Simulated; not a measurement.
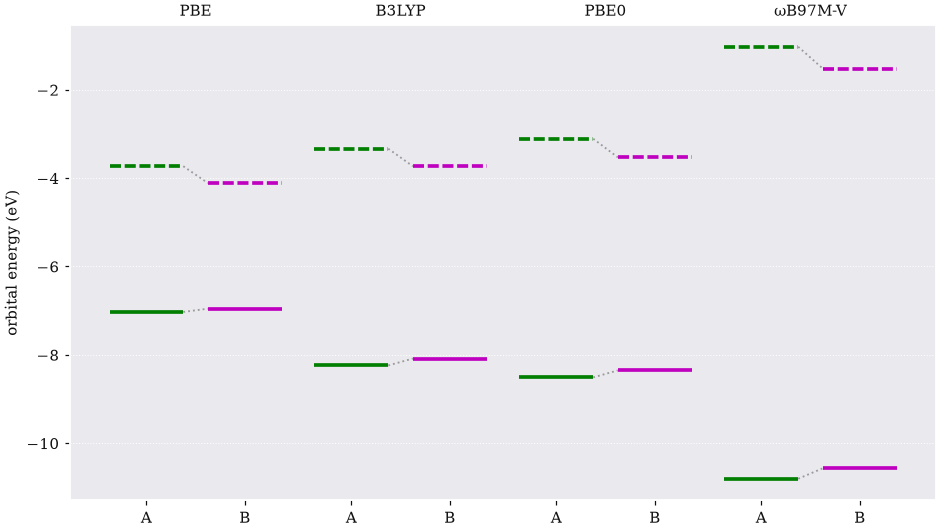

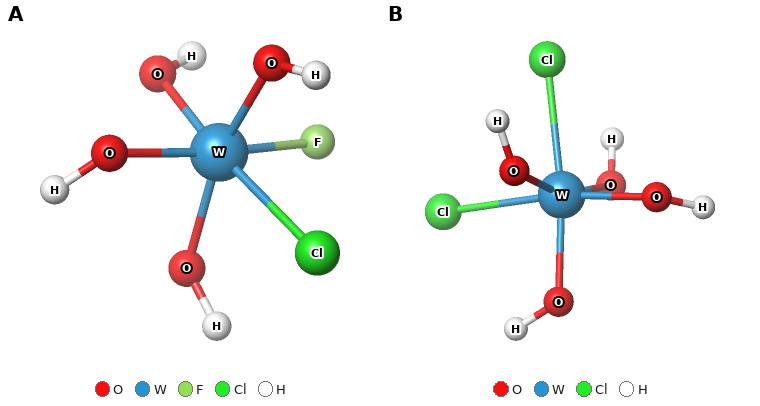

One change: A, WH₄O₄ClF (SMILES [OH][W]([OH])([OH])([OH])([F])[Cl]), becomes B, WH₄O₄Cl₂ (SMILES [OH][W]([OH])([OH])([OH])([Cl])[Cl]). F on W is replaced by Cl. HOMO (solid) and LUMO (dashed) computed in def2-TZVPP at PBE0-D4/def2-TZVP geometries, both minima by their frequencies, gas phase.

> What does the change do to HOMO and LUMO?

PBE: the HOMO rises by 0.07 eV, the LUMO falls by 0.38 eV, and the separation goes from 3.30 to 2.84 eV. B3LYP: the HOMO rises by 0.16 eV, the LUMO falls by 0.40 eV, and the separation goes from 4.91 to 4.35 eV. PBE0: the HOMO rises by 0.16 eV, the LUMO falls by 0.42 eV, and the separation goes from 5.40 to 4.82 eV. ωB97M-V: the HOMO rises by 0.24 eV, the LUMO falls by 0.49 eV, and the separation goes from 9.78 to 9.05 eV.

> Do the functionals agree on the effect?

They agree on the direction for both levels; the HOMO shift lies between 0.07 and 0.24 eV and the LUMO shift between −0.49 and −0.38 eV, while the separations themselves differ by up to 6.5 eV between functionals.

Caveats: core potentials past krypton; spin-orbit coupling is left out, and with W it can shift these values.
